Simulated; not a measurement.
# Electronic density of states of glassy 50SiO₂-20Al₂O₃-15Li₂O-15ZnO (mol %)

Glassy 50SiO₂-20Al₂O₃-15Li₂O-15ZnO (mol %). The cell has 65 atoms. It was melted and quenched with a classical force field, then relaxed with the functional used here. Calculated with the LDA functional (a plane-wave cutoff of 420 eV and the Γ point alone). The curves show what each element contributes.

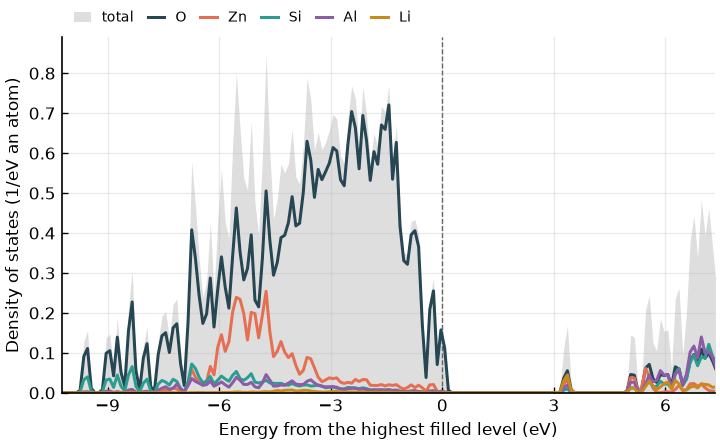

The gap between the highest filled and the lowest empty level is 3.3 eV. Only the Γ point was run; other k-points may narrow this a little. The uppermost 1.5 eV of filled states are almost all O p. The coloured curves come from projections on atomic orbitals, which miss part of the empty states. The lone peak at 3.3 eV is a single level: the Γ point catches only the bottom of that band, and more k-points would fill the empty stretch above it. Gaps from LDA are as a rule too small. Another cell of the same composition would give somewhat different levels, above all at the edges of the gap, where single levels can stand apart from the rest.

Cost of the run (SCF and DOS, LDA, Li6Al8Zn3Si10O38, 65 atoms, k-mesh 1×1×1, cutoff 420 eV): 7.2 s of wall time on 4 threads of Arm Neoverse V1, shared host.
